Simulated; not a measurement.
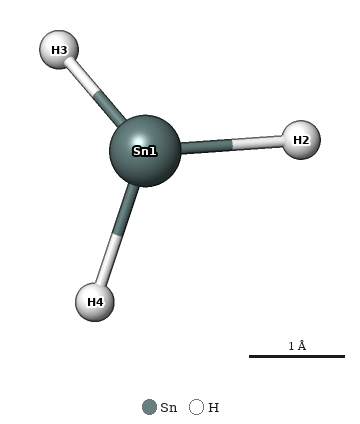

The structure as given in the input (ball-and-stick view, seen at a tilt; atoms are numbered from 1 in the order of the input). Sticks mark near contacts. Bond lengths as drawn: H–Sn 1.71 Å.

## SnH₃: geometry relaxation

The run: geometry relaxation of SnH₃, multiplicity 2. Method and program: B3LYP/def2-SVP, UKS, core potentials def2-SVP.

Figures and captions count atoms from 1; the log counts them from 0 in places.

Input
```yaml
basis:
  gaussian:
    orbitals: def2-SVP
crystal:
  periodic: [false, false, false]
  atoms:
    - {symbol: Sn, position_ang: [0.611700, -0.129400, 1.077500]}
    - {symbol: H, position_ang: [0.450400, 1.285900, 2.019300]}
    - {symbol: H, position_ang: [2.276200, -0.410700, 0.820500]}
    - {symbol: H, position_ang: [-0.017200, -1.439600, 1.974000]}
total_charge: 0
magnetization:
  spin_polarized: true
  initial_magnetization: 1
hamiltonian:
  xc: {name: B3LYP}
relax: {}
```

Hardware: 1 thread of Intel Xeon (Granite Rapids), 96 GiB of memory available, shared host.

Run as:
```bash
dft run in.yaml --threads 1 --pin off --max-ram 3480MiB --events-out events.jsonl --progress --plain --runs-dir runs
```

The program's output
```
The last accepted step is kept in runs//last_step.txt (removed where the run ends without a failure and the disk answers)
Functional definition: B3LYP
  name "B3LYP"
  parameter a0 = 0.2
  parameter ax = 0.72
  parameter ac = 0.81
  exchange = (1 - a0 - ax)*slater_x + ax*b88_x + a0*exact_x
  correlation = (1 - ac)*vwn_rpa_c + ac*lyp_c
539 factors; integrals over basis functions are off by at most 3.1e-4 eV
mean field evaluation 1: about -5880.2137 eV, gradient 6.7e0 eV
mean field evaluation 2: about -5880.4968 eV, gradient 3.6e0 eV
mean field evaluation 4: about -5880.5996 eV, gradient 1.2e-1 eV
mean field evaluation 8: about -5880.5979 eV, gradient 3.0e-3 eV
mean field -5880.59794490 eV, -216.1079884626 hartree, gradient 6.9e-5 eV, S^2 0.750809; 0 other end points of the search recorded, 0 dependent functions left out
the calculation of the forces begins
reference -5880.59815225 eV, -216.1079960827 hartree; 13, 12 occupied and 28, 29 virtual orbitals, 539 factors
relax step   1: F+E_penalty+E_count = -5880.59794490 eV  Δ(F+E_penalty+E_count) = +0.000e0 eV  max|allowed force component| = 3.218e-1 eV/Å  Δτ_max = 0.0000 Å  (21 SCF iters, accepted)
these checks for a lower state are left out or cut short: starts, cluster_reference, orbital_swaps, neighbouring_geometries, increment
539 factors; integrals over basis functions are off by at most 3.0e-4 eV
mean field evaluation 16: about -5880.6037 eV, gradient 2.1e-5 eV
mean field -5880.60370652 eV, -216.1082001984 hartree, gradient 6.4e-5 eV, S^2 0.750810; 0 other end points of the search recorded, 0 dependent functions left out
the calculation of the forces begins
reference -5880.60391587 eV, -216.1082078916 hartree; 13, 12 occupied and 28, 29 virtual orbitals, 539 factors
relax step   2: F+E_penalty+E_count = -5880.60370652 eV  Δ(F+E_penalty+E_count) = -5.762e-3 eV  max|allowed force component| = 1.854e-1 eV/Å  Δτ_max = 0.0617 Å  (22 SCF iters, accepted)
these checks for a lower state are left out or cut short: starts, cluster_reference, orbital_swaps, neighbouring_geometries, increment
539 factors; integrals over basis functions are off by at most 3.1e-4 eV
mean field -5880.61119273 eV, -216.1084753116 hartree, gradient 4.6e-5 eV, S^2 0.750852; 0 other end points of the search recorded, 0 dependent functions left out
the calculation of the forces begins
reference -5880.61140130 eV, -216.1084829763 hartree; 13, 12 occupied and 28, 29 virtual orbitals, 539 factors
relax step   3: F+E_penalty+E_count = -5880.61119273 eV  Δ(F+E_penalty+E_count) = -7.486e-3 eV  max|allowed force component| = 1.184e-1 eV/Å  Δτ_max = 0.0477 Å  (23 SCF iters, accepted)
these checks for a lower state are left out or cut short: starts, cluster_reference, orbital_swaps, neighbouring_geometries, increment
539 factors; integrals over basis functions are off by at most 3.1e-4 eV
mean field -5880.61276608 eV, -216.1085331309 hartree, gradient 2.3e-5 eV, S^2 0.750827; 0 other end points of the search recorded, 0 dependent functions left out
the calculation of the forces begins
reference -5880.61297471 eV, -216.1085407978 hartree; 13, 12 occupied and 28, 29 virtual orbitals, 539 factors
relax step   4: F+E_penalty+E_count = -5880.61276608 eV  Δ(F+E_penalty+E_count) = -1.573e-3 eV  max|allowed force component| = 1.689e-2 eV/Å  Δτ_max = 0.0171 Å  (21 SCF iters, accepted)
these checks for a lower state are left out or cut short: starts, cluster_reference, orbital_swaps, neighbouring_geometries, increment
539 factors; integrals over basis functions are off by at most 3.1e-4 eV
mean field evaluation 32: about -5880.6128 eV, gradient 5.1e-5 eV
mean field -5880.61279365 eV, -216.1085341443 hartree, gradient 5.1e-5 eV, S^2 0.750824; 0 other end points of the search recorded, 0 dependent functions left out
the calculation of the forces begins
reference -5880.61300224 eV, -216.1085418098 hartree; 13, 12 occupied and 28, 29 virtual orbitals, 539 factors
relax step   5: F+E_penalty+E_count = -5880.61279365 eV  Δ(F+E_penalty+E_count) = -2.757e-5 eV  max|allowed force component| = 1.606e-3 eV/Å  Δτ_max = 0.0019 Å  (18 SCF iters, accepted)
```

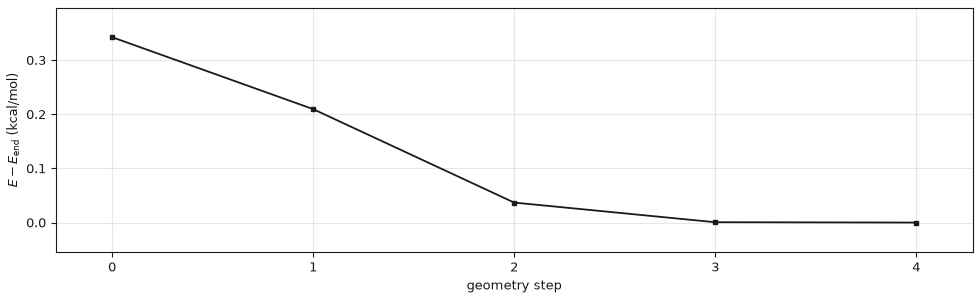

Progress of the relaxation, step by step (the first geometry is step 0 here and step 1 in the log).

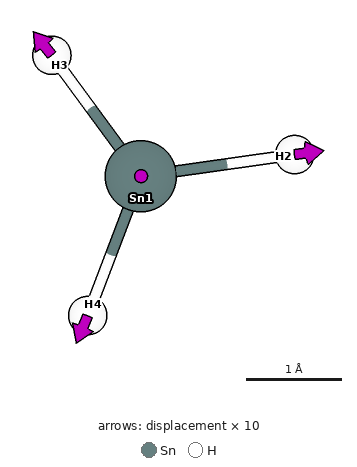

The starting structure with the displacements as pink arrows, magnified 10 times (ball-and-stick view, seen on its broad side). The two geometries are laid on each other by the best rigid fit. The largest moves after the best rigid fit, 0.033 Å, are those of H2, H3 and H4. By element the largest moves are H 0.033 Å, Sn 0.012 Å. Among the contacts that change: Sn1–H2 1.708 → 1.733 Å. After 4 geometry steps the energy has fallen by 0.34 kcal/mol. The largest force component goes from 0.32 to 0.0016 eV/Å. (Atoms are counted from 1 in the order of the input.)

```
539 factors; integrals over basis functions are off by at most 3.1e-4 eV
mean field -5880.61279365 eV, -216.1085341443 hartree, gradient 5.1e-5 eV, S^2 0.750824; 1 other end points of the search recorded, 0 dependent functions left out
the calculation of the forces begins
reference -5880.61300224 eV, -216.1085418098 hartree; 13, 12 occupied and 28, 29 virtual orbitals, 539 factors
Total energy: -5880.61300224 eV, -216.1085418098 hartree
Atom 0 at     0.617271    -0.130501     1.087635 Å, force    -0.000888     0.000178    -0.001606 eV/Å
Atom 1 at     0.439288     1.316398     2.024389 Å, force     0.000109     0.000550     0.000707 eV/Å
Atom 2 at     2.302417    -0.414877     0.801100 Å, force     0.000863    -0.000152     0.000212 eV/Å
Atom 3 at    -0.037876    -1.464820     1.978176 Å, force    -0.000083    -0.000576     0.000687 eV/Å
Dipole moment:    -0.034522     0.006963    -0.062426 e Å
```

Trajectory as extended XYZ (Å, eV, eV/Å), 5 frames, from step=1 to step=5
```
4
Properties=species:S:1:pos:R:3:forces:R:3 step=1 energy=-5880.59795
Sn    0.6117   -0.1294    1.0775   -0.0942   0.0197  -0.1688
H     0.4504    1.2859    2.0193   -0.0644   0.3045   0.1436
H     2.2762   -0.4107    0.8205    0.3218  -0.0534  -0.1093
H    -0.0172   -1.4396    1.9740   -0.1632  -0.2708   0.1345
4
Properties=species:S:1:pos:R:3:forces:R:3 step=2 energy=-5880.60371
Sn    0.6311   -0.1333    1.1127   -0.0223   0.0044  -0.0408
H     0.4269    1.3427    2.0232    0.0640  -0.1854  -0.0381
H     2.3215   -0.4178    0.7793   -0.1640   0.0263   0.1114
H    -0.0583   -1.4855    1.9762    0.1223   0.1547  -0.0325
4
Properties=species:S:1:pos:R:3:forces:R:3 step=3 energy=-5880.61119
Sn    0.6081   -0.1287    1.0711    0.0655  -0.0133   0.1184
H     0.4439    1.3107    2.0285   -0.0187  -0.0058  -0.0423
H     2.3008   -0.4147    0.8093   -0.0314   0.0060  -0.0340
H    -0.0317   -1.4611    1.9824   -0.0154   0.0131  -0.0421
4
Properties=species:S:1:pos:R:3:forces:R:3 step=4 energy=-5880.61277
Sn    0.6163   -0.1303    1.0860    0.0093  -0.0019   0.0169
H     0.4395    1.3167    2.0250   -0.0002  -0.0090  -0.0083
H     2.3030   -0.4150    0.8015   -0.0121   0.0021  -0.0005
H    -0.0378   -1.4652    1.9788    0.0029   0.0088  -0.0080
4
Properties=species:S:1:pos:R:3:forces:R:3 step=5 energy=-5880.61279
Sn    0.6173   -0.1305    1.0876   -0.0009   0.0002  -0.0016
H     0.4393    1.3164    2.0244    0.0001   0.0006   0.0007
H     2.3024   -0.4149    0.8011    0.0009  -0.0002   0.0002
H    -0.0379   -1.4648    1.9782   -0.0001  -0.0006   0.0007
```

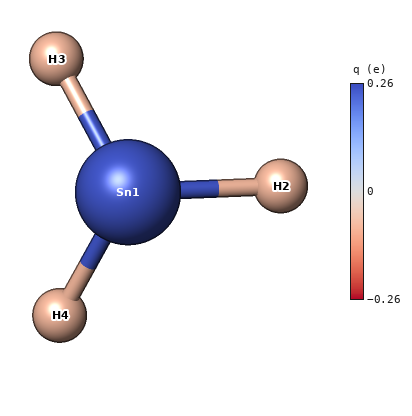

Mulliken charges, as the colour of each atom (ball-and-stick view, seen at a tilt; atoms are numbered from 1 in the order of the input). By element: Sn +0.25 and H −0.08 e.

Summary

```json
{"quantity": "outcome", "value": "converged"}
{"quantity": "total energy", "value": "−216.108542 hartree"}
{"quantity": "basis functions", "value": "41"}
{"quantity": "largest force", "value": "0.002 eV/Å"}
{"quantity": "⟨S²⟩", "value": "0.751"}
{"quantity": "SCF solution under orbital rotations", "value": "stable"}
{"quantity": "dipole moment", "value": "0.34 D"}
{"quantity": "wall time", "value": "4.8 s"}
{"quantity": "peak memory", "value": "0.12 GiB"}
```
